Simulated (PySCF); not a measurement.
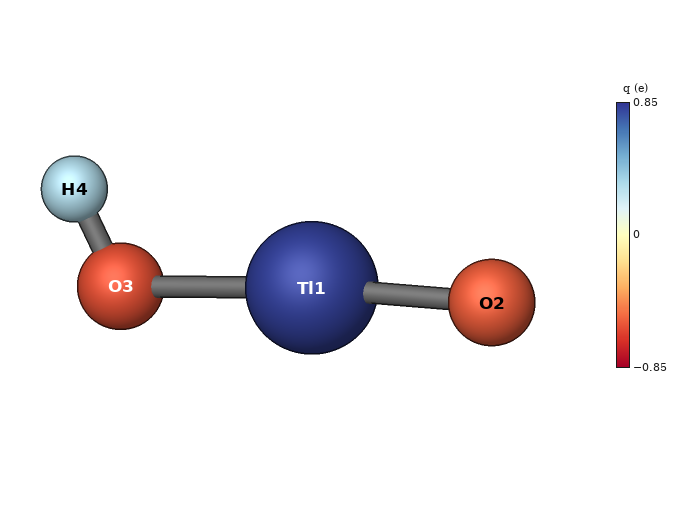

Atoms are coloured by their Mulliken charges. The geometry was computed by an optimisation with PBE0/def2-TZVP with core potentials. Properties computed with RKS-based PBE0, Tl def2-TZVP with ECP60, O def2-TZVP, H def2-TZVP; scalar-relativistic core potentials; density fitting (PySCF 2.14.0).

List the Mulliken charges.

```csv
atom,value (e)
Tl1,0.81
O2,−0.55
O3,−0.58
H4,0.32
```

Mulliken values depend strongly on the basis set and can even reverse the polarity of a bond.

The PySCF run behind this (4 atoms in its input) took 35 s (wall time) on 4 threads (processor not recorded).
